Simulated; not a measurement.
# FeNi3: a trial structure relaxed

Aim: relax a trial structure of FeNi3 and see where it ends.

Computed with an electronic-structure code (DFT PBE, scalar-relativistic, plane waves, PAW, unless a step's input says otherwise).

## (1) The starting structure

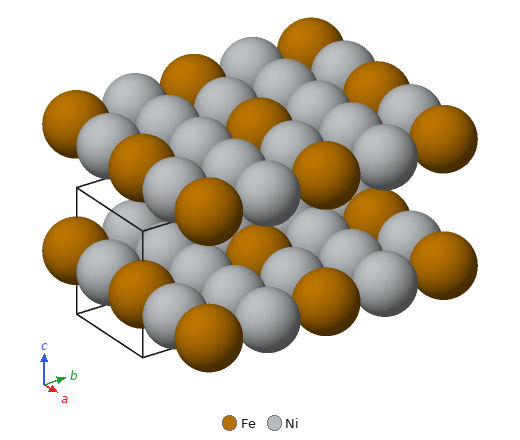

The starting structure, seen slightly off an axis (iron orange, nickel light grey). 2×2×2 cells are drawn. Atoms on the faces are drawn again on the opposite ones.

As a file:

```
CELL_PARAMETERS angstrom
4.03731 0.00000 0.00000
-2.01865 3.49641 0.00000
0.00000 0.00000 2.83893
ATOMIC_POSITIONS crystal
Fe 0.00000 0.00000 0.50000
Ni 0.50000 0.00000 0.50000
Ni 0.00000 0.50000 0.50000
Ni 0.50000 0.50000 0.50000
```

A structure generator made this guess: random cell by space group and Wyckoff sites (P6/mmm, No. 191). Lengths come from tabulated atomic sizes and are only a guess.

## (2) The guess as it stands, on a coarse mesh

The input, input.yaml:

```yaml
crystal:
  lattice:
    - [4.03730792, 0.0, 0.0]
    - [-2.01865396, 3.49641122, 0.0]
    - [0.0, 0.0, 2.83893439]
  atoms:
    - { symbol: Fe, position: [0.0, 0.0, 0.5], spin: 4.0 }
    - { symbol: Ni, position: [0.5, 0.0, 0.5], spin: 2.0 }
    - { symbol: Ni, position: [0.0, 0.5, 0.5], spin: 2.0 }
    - { symbol: Ni, position: [0.5, 0.5, 0.5], spin: -2.0 }
basis:
  ecutwfc: 420
kpoints:
  mp_grid: { grid: [6, 6, 6] }
hamiltonian:
  xc: pbe
scf:
  occupations: { method: gaussian, width: 0.1 }
  lower_state_search: "off"
output:
  forces: true
  stress: true
  eigenvalues: true
  populations: true
magnetization:
  spin_polarized: true
```

Run with:

```bash
dft run input.yaml --threads 1 --pin off --max-ram 2560MiB --backend cpu --events-out ev --progress --plain --runs-dir out
```

Standard output, cut to the lines that bear on the results:

```text
Warning: RAYON_NUM_THREADS=1 ignored (pool sized by the plan → 1); use --threads N
[...]
Pseudopotentials: kind: paw
Pseudopotential: Fe, paw, valence charge 16, recommended cutoff 420 eV (normal), Fe.paw
Pseudopotential: Ni, paw, valence charge 18, recommended cutoff 420 eV (normal), Ni.paw
Functional definition: PBE
[...]
Crystal: 4 atoms, lattice volume = 40.075 Å³
Basis set: ecut = 420 eV, 801 PW (Γ), exchange–correlation on 54×54×40 points (8 copies of the dense FFT grid, shifted against one another)
Bands: 48, of which v1, the nominal top of the filled ones, is band 35 counted from 1 (34 counted from 0)
Symmetry: 8 space group operations
Space group: Cmmm (ITA 65), of the structure as read, at distance tolerance 3.4e-5 Å
[...]
Fermi energy:    20.486242 eV
[...]
--- Forces (eV/Å), atoms counted from 1 ---
  atom   1  Fe    -0.00000000     0.00000000     0.00000000
  atom   2  Ni    -0.00000000     0.00000000     0.00000000
  atom   3  Ni     0.00000000     0.00000000     0.00000000
  atom   4  Ni     0.00000000     0.00000000     0.00000000
[...]
--- Stress (GPa, compression-positive) ---
      207.756639      -0.000009       0.000000
       -0.000009     207.756628       0.000000
        0.000000       0.000000     -25.503692
  P = ⅓ Tr σ = 130.0032 GPa (1300.032 kbar)
--- Band table (eV; the first three rows and the last of 104) ---
[...]
--- Löwdin populations: 4 sites ---
  site symbol       q [e]    m [muB]
     0     Fe     15.9427     2.0015
     1     Ni     17.7865     0.4307
     2     Ni     17.7865     0.4307
     3     Ni     17.7865     0.4307
  spilling = 0.009967 (of n_electrons = 70.000000)
```

It took 22 s on 1 thread of Arm Neoverse V2, shared host; peak memory 0.42 GiB.

By site:

```tsv
atom	moment in the atom's sphere (μB)	Löwdin electrons
Fe1	1.84	15.94
Ni2	0.43	17.79
Ni3	0.43	17.79
Ni4	0.43	17.79
```

The Löwdin counts miss 0.70 of the 70 electrons, which the atomic orbitals do not span, so they are no charges.

From the probe: pressure 130.0 GPa, largest force 0.00 eV/Å, gap on this mesh none (metal). A guess like this is first relaxed loosely on the coarse mesh.

## (3) Rough relaxation on the coarse mesh

Edit input.yaml of step 2 so:

```diff
@@ -26 +26,6 @@
   spin_polarized: true
+relax:
+  adjacent_minimum: "off"
+  f_tol: 0.04
+  max_steps: 70
+  cell: { stress_tol: 0.4 }
```

Run with:

```bash
dft run input.yaml --threads 1 --pin off --max-ram 2560MiB --backend cpu --events-out ev --progress --plain --runs-dir out
```

Standard output:

```text
Warning: RAYON_NUM_THREADS=1 ignored (pool sized by the plan → 1); use --threads N
Engine: dft, aarch64-unknown-linux-gnu
Pseudopotentials: kind: paw
Pseudopotential: Fe, paw, valence charge 16, recommended cutoff 420 eV (normal), Fe.paw
Pseudopotential: Ni, paw, valence charge 18, recommended cutoff 420 eV (normal), Ni.paw
Functional definition: PBE
  parameter kappa = 0.804
  parameter beta = 0.06672455060314922
  exchange = pbe_x(kappa = kappa, mu = beta*pi^2/3)
  correlation = pbe_c(beta = beta)
Crystal: 4 atoms, lattice volume = 40.075 Å³
Basis set: ecut = 420 eV, 801 PW (Γ), exchange–correlation on 54×54×40 points (8 copies of the dense FFT grid, shifted against one another)
Bands: 48, of which v1, the nominal top of the filled ones, is band 35 counted from 1 (34 counted from 0)
Symmetry: 8 space group operations
Space group: Cmmm (ITA 65), of the structure as read, at distance tolerance 3.4e-5 Å
Magnetic group: BNS 65.481 (UNI 579), of the structure as read, at distance tolerance 3.4e-5 Å
k-points: 52 of 216
Non-local potential: Fe, projectors of the file, l = 0: 3, l = 1: 2, l = 2: 3, l = 3: 1
Non-local potential: Ni, projectors of the file, l = 0: 3, l = 1: 2, l = 2: 3, l = 3: 1
PAW form: soft (Blöchl's): semilocal exchange-correlation on the pseudo side does not see the compensation charge
PAW one-centre angular grid: Fe, 590 points (default); XC on 64 Gauss nodes
PAW one-centre angular grid: Ni, 590 points (default); XC on 64 Gauss nodes
Initial density: superposition of atomic densities (chi_scale 0.1, normalization cell)
Starting moments: Σ|m| = 10 μB on 4 of 4 sites
Initial wavefunctions: pseudopotential atomic-orbital guess
Functional: x = pbe(κ = 0.804, μ = 0.2195149727645171), c = pbe(β = 0.06672455060314922)
SCF iter   1: F=—  HF=-21988.697014 eV  |F-HF|=—  |Δ(HF+E_count)|=         —  Δρ=2.00e-1 (↑2.00e-1 ↓1.87e-1)  dr2=7.53e0  dr2_m=1.18e1  M=4.064 μB ∫|m|=4.858 μB  β_m=0.30  ethr=3.10e-3  ⟨swp⟩=5.8  Hψ=18309  notcnv=0  defer=38
preconditioner: auto → Kerker (q_TF=auto, 2.994 Å⁻¹)  [metal: Δε(μ)=0.019 eV  Ē_g=13.151 eV  σ=0.100 eV  W_gap=0.10  n_scr=20 (ndim 8)  ℏωp=36.2 eV  f_vac=0.000  D(μ)=3.44/eV (n_scr^D=44)]
spin=Collinear: Kerker preconditioning applied to the charge; magnetization (m = ρ↑ − ρ↓) channel mixes plain (no charge-response kernel on spin).
SCF iter   2: F=—  HF=-21988.381148 eV  |F-HF|=—  |Δ(HF+E_count)|=   3.16e-1  Δρ=1.80e-1 (↑1.49e-1 ↓1.80e-1)  dr2=3.58e0  dr2_m=9.10e0  M=3.826 μB ∫|m|=4.806 μB  β_m=0.30  ethr=3.10e-3  ⟨swp⟩=3.3  Hψ=8805  notcnv=0  defer=620
Mixer restart at iter 2: flushing history
spin-set hold released at iteration 2 (the charge has settled, or the pull on large starting moments outlasts its swing): the magnetisation degrees of freedom join the quasi-Newton model from the next iteration; the mixer history was flushed
SCF iter   3: F=—  HF=-21989.003560 eV  |F-HF|=—  |Δ(HF+E_count)|=   6.22e-1  Δρ=1.65e-1 (↑1.40e-1 ↓1.65e-1)  dr2=6.24e0  dr2_m=7.12e0  M=3.812 μB ∫|m|=4.402 μB  β_m=0.52  ethr=3.10e-3  ⟨swp⟩=3.4  Hψ=7638  notcnv=0  defer=618
SCF iter   4: F=—  HF=-21990.678064 eV  |F-HF|=—  |Δ(HF+E_count)|=    1.67e0  Δρ=2.27e-1 (↑1.03e-1 ↓2.27e-1)  dr2=2.66e1  dr2_m=4.45e0  M=3.481 μB ∫|m|=3.828 μB  β_m=0.29  ethr=3.10e-3  ⟨swp⟩=3.4  Hψ=9360  notcnv=0  defer=628
SCF iter   5: F=—  HF=-21989.671239 eV  |F-HF|=—  |Δ(HF+E_count)|=    1.01e0  Δρ=9.63e-2 (↑2.49e-2 ↓9.63e-2)  dr2=3.28e0  dr2_m=8.46e-1  M=3.211 μB ∫|m|=3.340 μB  β_m=0.33  ethr=3.10e-3  ⟨swp⟩=3.4  Hψ=8456  notcnv=0  defer=623
SCF iter   6: F=—  HF=-21989.582771 eV  |F-HF|=—  |Δ(HF+E_count)|=   8.85e-2  Δρ=2.08e-2 (↑1.38e-2 ↓2.08e-2)  dr2=1.14e-1  dr2_m=4.23e-2  M=2.940 μB ∫|m|=3.096 μB  β_m=0.40  ethr=3.10e-3  ⟨swp⟩=2.9  Hψ=6738  notcnv=0  defer=611
SCF iter   7: F=—  HF=-21989.597007 eV  |F-HF|=—  |Δ(HF+E_count)|=   1.42e-2  Δρ=2.32e-2 (↑7.66e-3 ↓2.32e-2)  dr2=2.99e-1  dr2_m=4.13e-2  M=3.057 μB ∫|m|=3.194 μB  β_m=0.40  ethr=1.64e-4  ⟨swp⟩=2.8  Hψ=7898  notcnv=0  defer=615
SCF iter   8: F=—  HF=-21989.602759 eV  |F-HF|=—  |Δ(HF+E_count)|=   5.75e-3  Δρ=1.07e-2 (↑4.02e-3 ↓1.07e-2)  dr2=3.80e-2  dr2_m=1.53e-2  M=3.103 μB ∫|m|=3.229 μB  β_m=0.51  ethr=1.64e-4  ⟨swp⟩=2.0  Hψ=5092  notcnv=0  defer=617
SCF iter   9: F=—  HF=-21989.610538 eV  |F-HF|=—  |Δ(HF+E_count)|=   7.78e-3  Δρ=4.35e-3 (↑4.08e-3 ↓4.35e-3)  dr2=1.04e-2  dr2_m=3.01e-3  M=3.168 μB ∫|m|=3.286 μB  β_m=0.76  ethr=5.43e-5  ⟨swp⟩=1.9  Hψ=5184  notcnv=0  defer=611
SCF iter  10: F=—  HF=-21989.611297 eV  |F-HF|=—  |Δ(HF+E_count)|=   7.59e-4  Δρ=2.08e-3 (↑2.08e-3 ↓9.56e-4)  dr2=7.64e-4  dr2_m=7.47e-4  M=3.216 μB ∫|m|=3.334 μB  β_m=0.83  ethr=1.48e-5  ⟨swp⟩=1.2  Hψ=4597  notcnv=0  defer=611
SCF iter  11: F=—  HF=-21989.611728 eV  |F-HF|=—  |Δ(HF+E_count)|=   4.30e-4  Δρ=2.95e-3 (↑1.62e-3 ↓2.95e-3)  dr2=4.86e-3  dr2_m=6.77e-4  M=3.234 μB ∫|m|=3.353 μB  β_m=0.83  ethr=1.09e-6  ⟨swp⟩=2.2  Hψ=7803  notcnv=0  defer=611
SCF iter  12: F=—  HF=-21989.611514 eV  |F-HF|=—  |Δ(HF+E_count)|=   2.14e-4  Δρ=9.04e-4 (↑5.53e-4 ↓9.04e-4)  dr2=5.13e-4  dr2_m=6.70e-5  M=3.240 μB ∫|m|=3.360 μB  β_m=0.90  ethr=1.09e-6  ⟨swp⟩=2.0  Hψ=6362  notcnv=0  defer=611
SCF iter  13: F=—  HF=-21989.611510 eV  |F-HF|=—  |Δ(HF+E_count)|=   3.74e-6  Δρ=4.75e-4 (↑3.51e-4 ↓4.75e-4)  dr2=1.80e-4  dr2_m=7.53e-6  M=3.242 μB ∫|m|=3.363 μB  β_m=0.86  ethr=7.32e-7  ⟨swp⟩=1.1  Hψ=4410  notcnv=0  defer=611
SCF iter  14: F=—  HF=-21989.611515 eV  |F-HF|=—  |Δ(HF+E_count)|=   4.92e-6  Δρ=5.77e-4 (↑2.98e-4 ↓5.77e-4)  dr2=2.12e-4  dr2_m=8.17e-6  M=3.245 μB ∫|m|=3.367 μB  β_m=0.61  ethr=2.57e-7  ⟨swp⟩=2.0  Hψ=6379  notcnv=0  defer=611
SCF iter  15: F=—  HF=-21989.611499 eV  |F-HF|=—  |Δ(HF+E_count)|=   1.61e-5  Δρ=2.34e-4 (↑1.03e-4 ↓2.34e-4)  dr2=2.93e-5  dr2_m=2.91e-6  M=3.245 μB ∫|m|=3.367 μB  β_m=0.66  ethr=2.57e-7  ⟨swp⟩=1.1  Hψ=4457  notcnv=0  defer=611
SCF iter  16: F=—  HF=-21989.611496 eV  |F-HF|=—  |Δ(HF+E_count)|=   2.73e-6  Δρ=8.84e-5 (↑4.02e-5 ↓8.84e-5)  dr2=4.80e-6  dr2_m=2.92e-7  M=3.246 μB ∫|m|=3.368 μB  β_m=0.79  ethr=4.18e-8  ⟨swp⟩=1.0  Hψ=4462  notcnv=0  defer=611
SCF iter  17: F=—  HF=-21989.611496 eV  |F-HF|=—  |Δ(HF+E_count)|=   1.40e-7  Δρ=3.45e-5 (↑1.59e-5 ↓3.45e-5)  dr2=7.35e-7  dr2_m=4.12e-8  M=3.247 μB ∫|m|=3.369 μB  β_m=0.84  ethr=6.86e-9  ⟨swp⟩=1.1  Hψ=4404  notcnv=0  defer=611
iter 18 did not close the SCF: its close was put off until two iterations running show no level that it waits for move by more than its bar (scf_convergence_deferred on its scf_iter line)
SCF iter  18: F=-21989.611496 eV  HF=-21989.611496 eV  |F-HF|=3.50e-8  |Δ(HF+E_count)|=   2.21e-8  Δρ=7.72e-6 (↑4.10e-6 ↓7.72e-6)  dr2=4.00e-8  dr2_m=2.70e-9  M=3.247 μB ∫|m|=3.369 μB  β_m=0.92  ethr=1.43e-10  ⟨swp⟩=10.5  Hψ=28722  notcnv=0
iter 19 did not close the SCF: its close was put off until two iterations running show no level that it waits for move by more than its bar (scf_convergence_deferred on its scf_iter line)
SCF iter  19: F=-21989.611496 eV  HF=-21989.611496 eV  |F-HF|=4.68e-9  |Δ(HF+E_count)|=   2.66e-9  Δρ=1.81e-6 (↑1.71e-6 ↓1.81e-6)  dr2=5.12e-9  dr2_m=4.77e-11  M=3.247 μB ∫|m|=3.369 μB  β_m=0.91  ethr=5.71e-11  ⟨swp⟩=3.0  Hψ=15053  notcnv=0
SCF iter  20: F=-21989.611496 eV  HF=-21989.611496 eV  |F-HF|=1.61e-8  |Δ(HF+E_count)|=  8.69e-10  Δρ=4.79e-6 (↑2.73e-6 ↓4.79e-6)  dr2=1.60e-8  dr2_m=5.75e-10  M=3.247 μB ∫|m|=3.369 μB  ethr=7.31e-12  ⟨swp⟩=2.3  Hψ=14466  notcnv=0
SCF 1 converged in 20 iterations: F = -21989.611496 eV  dr2 = 1.60e-8
relax step   1: F+E_penalty+E_count = -21989.61149597 eV  Δ(F+E_penalty+E_count) = +0.000e0 eV  max|allowed force component| = 1.641e-28 eV/Å  Δτ_max = 0.0000 Å  P = +130.003 GPa  Ω = 40.075 Å³  (20 SCF iters, dr2 threshold 1.00e-7 eV, accepted)
[... from here on, the SCF cycles and remarks between the steps are left out ...]
relax step   2: F+E_penalty+E_count = -21993.62372638 eV  Δ(F+E_penalty+E_count) = -4.012e0 eV  max|allowed force component| = 2.367e-30 eV/Å  Δτ_max = 0.0000 Å  P = +68.615 GPa  Ω = 43.635 Å³  energy of the carried Pulay correction = -7.398e-3 eV  (15 SCF iters, dr2 threshold 4.00e-7 eV, accepted)
relax step   3: F+E_penalty+E_count = -21996.09595076 eV  Δ(F+E_penalty+E_count) = -2.472e0 eV  max|allowed force component| = 2.840e-29 eV/Å  Δτ_max = 0.0000 Å  P = +30.477 GPa  Ω = 45.883 Å³  energy of the carried Pulay correction = -1.314e-2 eV  (16 SCF iters, dr2 threshold 4.00e-7 eV, accepted)
relax step   4: F+E_penalty+E_count = -21997.21625897 eV  Δ(F+E_penalty+E_count) = -1.120e0 eV  max|allowed force component| = 1.499e-28 eV/Å  Δτ_max = 0.0000 Å  P = +12.165 GPa  Ω = 46.376 Å³  energy of the carried Pulay correction = -1.600e-2 eV  (16 SCF iters, dr2 threshold 4.00e-7 eV, accepted)
relax step   5: F+E_penalty+E_count = -21997.64828282 eV  Δ(F+E_penalty+E_count) = -4.320e-1 eV  max|allowed force component| = 1.168e-28 eV/Å  Δτ_max = 0.0000 Å  P = +5.973 GPa  Ω = 45.713 Å³  energy of the carried Pulay correction = -1.675e-2 eV  (14 SCF iters, dr2 threshold 4.00e-7 eV, accepted)
relax step   6: F+E_penalty+E_count = -21997.68690587 eV  Δ(F+E_penalty+E_count) = -3.862e-2 eV  max|allowed force component| = 1.578e-29 eV/Å  Δτ_max = 0.0000 Å  P = -4.840 GPa  Ω = 47.146 Å³  energy of the carried Pulay correction = -1.970e-2 eV  (15 SCF iters, dr2 threshold 4.00e-7 eV, accepted)
relax step   7: F+E_penalty+E_count = -21997.70256020 eV  Δ(F+E_penalty+E_count) = -1.565e-2 eV  max|allowed force component| = 2.958e-29 eV/Å  Δτ_max = 0.0000 Å  P = +0.394 GPa  Ω = 46.041 Å³  energy of the carried Pulay correction = -1.808e-2 eV  (11 SCF iters, dr2 threshold 4.00e-7 eV, accepted)
relax step   8: F+E_penalty+E_count = -21997.70284823 eV  Δ(F+E_penalty+E_count) = -2.880e-4 eV  max|allowed force component| = 1.546e-28 eV/Å  Δτ_max = 0.0000 Å  P = -0.005 GPa  Ω = 46.169 Å³  energy of the carried Pulay correction = -1.822e-2 eV  (8 SCF iters, dr2 threshold 4.00e-7 eV, accepted)
relax step   9: F+E_penalty+E_count = -21997.96845620 eV  Δ(F+E_penalty+E_count) = -2.656e-1 eV  max|allowed force component| = 1.452e-28 eV/Å  Δτ_max = 0.0000 Å  P = +8.540 GPa  Ω = 46.169 Å³  stress off target by 1.23e1 GPa  SCF on the basis re-selected at this cell (its energy is not comparable with the rows above)  (14 SCF iters)
relax step  10: F+E_penalty+E_count = -21998.03969104 eV  Δ(F+E_penalty+E_count) = -7.123e-2 eV  max|allowed force component| = 1.294e-28 eV/Å  Δτ_max = 0.0000 Å  P = +2.618 GPa  Ω = 47.593 Å³  energy of the carried Pulay correction = -9.019e-4 eV  (13 SCF iters, dr2 threshold 4.00e-7 eV, accepted)
relax step  11: F+E_penalty+E_count = -21998.04698277 eV  Δ(F+E_penalty+E_count) = -7.292e-3 eV  max|allowed force component| = 1.483e-28 eV/Å  Δτ_max = 0.0000 Å  P = -0.399 GPa  Ω = 48.436 Å³  energy of the carried Pulay correction = -1.669e-3 eV  (12 SCF iters, dr2 threshold 4.00e-7 eV, accepted)
relax step  12: F+E_penalty+E_count = -21998.04737358 eV  Δ(F+E_penalty+E_count) = -3.908e-4 eV  max|allowed force component| = 2.840e-29 eV/Å  Δτ_max = 0.0000 Å  P = -0.012 GPa  Ω = 48.327 Å³  energy of the carried Pulay correction = -1.557e-3 eV  (7 SCF iters, dr2 threshold 4.00e-7 eV, accepted)
relax step  13: F+E_penalty+E_count = -21998.04822581 eV  Δ(F+E_penalty+E_count) = -8.522e-4 eV  max|allowed force component| = 2.603e-29 eV/Å  Δτ_max = 0.0000 Å  P = -0.102 GPa  Ω = 48.327 Å³  stress off target by 1.17e-1 GPa  SCF on the basis re-selected at this cell (its energy is not comparable with the rows above)  (10 SCF iters)
basis re-selected at this cell: Δ(F+E_penalty+E_count) = -8.522e-4 eV, ΔP = -0.090 GPa vs the last step (what re-selecting the basis moved, of the pressure what is left beyond the Pulay correction that the steps carried, after the strain that the cell walked since its last selection, with what the two solves' SCF thresholds leave and, on support functions, any second-order correction that the steps lacked; it is no measure of the basis error at this ecutwfc). The dense FFT grid was sized anew with the basis: this SCF ran on 36×36×16 points, the steps before it on 32×32×16, so part of this shift can come from that change (see relax.cell in the input reference). This SCF's stress stands 1.17e-1 GPa from its target on what of the cell is left free (relax.cell.stress_tol is 4.00e-1 GPa) and its largest allowed force component is 2.60e-29 eV/Å (relax.f_tol is 4.00e-2 eV/Å): within both
SCF converged after 10 iterations
Magnetization: 4.0727 μB (37.0364 up, 32.9636 down)
Absolute magnetization: 4.3776 μB (∫|ρ↑−ρ↓|, with the PAW one-centre terms)
Spin contamination: 0.1169 ħ² per cell (⟨S²⟩ above its minimum at these occupations)
Per-site moments (μB) at R_I (Å): [(2.6778477207795497, 0.9807310162082855), (0.48095400812335604, 0.9807310162082855), (0.48095400812335537, 0.9807310162082855), (0.4809605913185096, 0.9807310162082855)]
Free energy (F): -21998.048226 eV
Harris-Foulkes:  -21998.048226 eV  (|F-HF|=1.63e-9)
Internal energy: -21998.023716 eV  (E = F + TS)
E sigma→0 (E₀):  -21998.035971 eV
Entropy (-TS):   -0.024510 eV (-6.128 meV/atom)
Fermi energy:    16.301740 eV
--- Per-component energies (eV) ---
  E_band       = -1193.025092
  E_kinetic    = 1196.143558
  E_local      = -13243.043360  (includes V_loc(G=0)·N_el)
  E_nonlocal   = 2134.210451
  E_hartree    = 5541.546447
  E_xc         = -369.591580
  E_vxc        = -476.181140  (∫ρ·V_xc dr)
  E_paw        = -6262.545960  (= ΣΔE_a)
  E_vpaw       = -1887.250232  (= ΣTr[D̂ρ^β])
  E_aug_tail   = 0.002655  (compensation charges beyond the density's cutoff)
  E_ewald      = -10994.745928
  E_smearing   = -0.024510  (= −TS)
  E_closure    = -0.000000  (closes the sum)
  Σ components = -21998.048226   (vs F -21998.048226, Δ=0.00e0)
--- Forces (eV/Å), atoms counted from 1 ---
  atom   1  Fe     0.00000000     0.00000000     0.00000000
  atom   2  Ni    -0.00000000    -0.00000000     0.00000000
  atom   3  Ni     0.00000000     0.00000000     0.00000000
  atom   4  Ni     0.00000000     0.00000000     0.00000000
  max |Σ_I F_I| component: 2.37e-29 eV/Å
--- Stress (GPa, compression-positive) ---
       -0.116777       0.000021       0.000000
        0.000021      -0.116752       0.000000
        0.000000       0.000000      -0.073540
  P = ⅓ Tr σ = -0.1024 GPa (-1.024 kbar)
--- Band table (eV; the first three rows and the last of 104) ---
  k-point 0 ↑: bands = ["-86.9792", "-86.9549", "-86.9549", "-72.3718", "-47.5476", "-47.5476", "-47.4737", "-47.4603", "-47.2835", "-47.2835", "-47.1166", "-47.0980", "-47.0980", "-38.4209", "-38.4209", "-38.1973", "7.8927", "11.5198", "11.5198", "11.9937", "12.2179", "13.1042", "13.3877", "13.3877", "14.0600", "14.0600", "14.3625", "14.3625", "14.9592", "15.5476", "15.5476", "15.7375", "16.0093", "16.0093", "16.0544", "16.0544", "16.0935", "16.0993", "16.0993", "16.2048", "21.5791", "21.5791", "21.8516", "32.8454", "33.2666", "33.2666", "34.1065", "38.3716"]
[... 3 lines left out ...]
--- Relaxed structure (11 steps of the walk, 11 accepted, 2 SCFs on fresh bases) ---
  F+E_penalty+E_count = -21998.04822581 eV   max|allowed force component| = 2.603e-29 eV/Å   (the final SCF, on the basis selected at the relaxed cell)
  cell:  # Å, volume = 48.3269 Å³
    - [4.8446920336382995, -2.877569443468021e-7, 0.0]
    - [-2.4223462660239736, 4.19562623076439, 0.0]
    - [0.0, 0.0, 2.3775297362625105]
  atoms:
    - { symbol: Fe, position: [8.545104799217972e-34, 2.7708280386291195e-34, 0.5] }
    - { symbol: Ni, position: [0.5, 6.617444900424222e-24, 0.5] }
    - { symbol: Ni, position: [0.0, 0.5, 0.5] }
    - { symbol: Ni, position: [0.5, 0.5, 0.5] }
--- Löwdin populations: 4 sites ---
  site symbol       q [e]    m [muB]
     0     Fe     15.7295     2.7712
     1     Ni     17.7985     0.4694
     2     Ni     17.7985     0.4694
     3     Ni     17.7985     0.4694
  spilling = 0.012502 (of n_electrons = 70.000000)
```

Wall time 3.5 min (1 thread of Arm Neoverse V2, shared host); peak memory 0.47 GiB.

Relaxation path:

| step | energy from step 1 (eV/cell) | largest force component (eV/Å) | pressure (GPa) | volume (Å³) |
| --- | --- | --- | --- | --- |
| 1 | 0.0000 | 0.0000 | 130.00 | 40.07 |
| 2 | -4.0122 | 0.0000 | 68.61 | 43.64 |
| 3 | -6.4845 | 0.0000 | 30.48 | 45.88 |
| 4 | -7.6048 | 0.0000 | 12.16 | 46.38 |
| 5 | -8.0368 | 0.0000 | 5.97 | 45.71 |
| 6 | -8.0754 | 0.0000 | -4.84 | 47.15 |
| 7 | -8.0911 | 0.0000 | 0.39 | 46.04 |
| 8 | -8.0914 | 0.0000 | -0.01 | 46.17 |
| 9 | -8.3570 | 0.0000 | 8.54 | 46.17 |
| 10 | -8.4282 | 0.0000 | 2.62 | 47.59 |
| 11 | -8.4355 | 0.0000 | -0.40 | 48.44 |
| 12 | -8.4359 | 0.0000 | -0.01 | 48.33 |
| 13 | -8.4367 | 0.0000 | -0.10 | 48.33 |

Step 1 is the start. Steps 9, 13 each repeat the geometry before them on a plane-wave basis chosen anew, so the energy can jump there without any move.

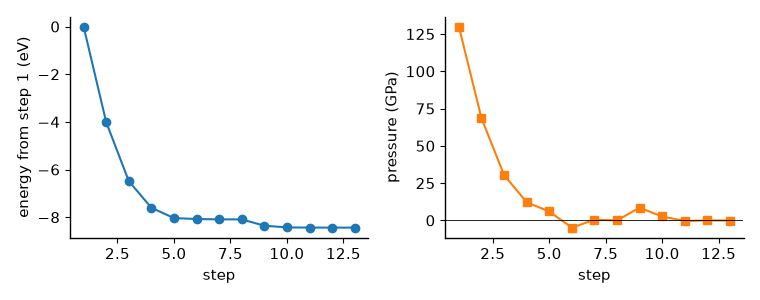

Energy and pressure along the relaxation.

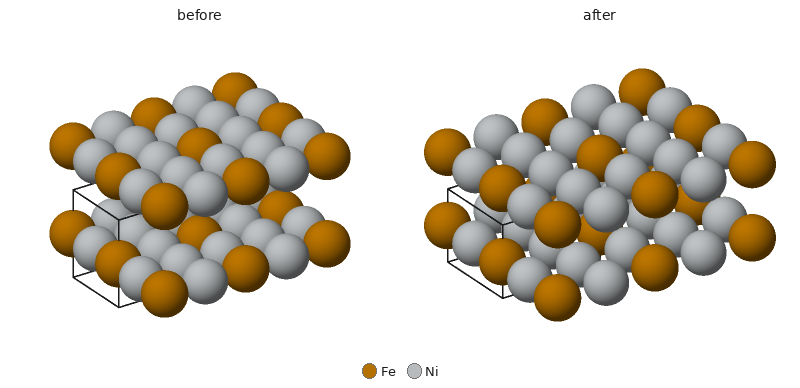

The structure before (left) and after (right) the relaxation, drawn at the same scale.

|  | before | after | change |
| --- | --- | --- | --- |
| a (Å) | 4.037 | 4.845 | +20.0 % |
| b (Å) | 4.037 | 4.845 | +20.0 % |
| c (Å) | 2.839 | 2.378 | -16.3 % |
| volume (Å³/atom) | 10.02 | 12.08 | +20.6 % |
| shortest distance (Å) | 2.019 | 2.378 | +17.8 % |
| space group (0.01 Å) | P6/mmm | P6/mmm | same |

Site by site:

```tsv
atom	moment in the atom's sphere (μB)	Löwdin electrons
Fe1	2.68	15.73
Ni2	0.48	17.80
Ni3	0.48	17.80
Ni4	0.48	17.80
```

The Löwdin counts miss 0.87 of the 70 electrons, which the atomic orbitals do not span, so they are no charges.

(Continued in part 2 of 2.)
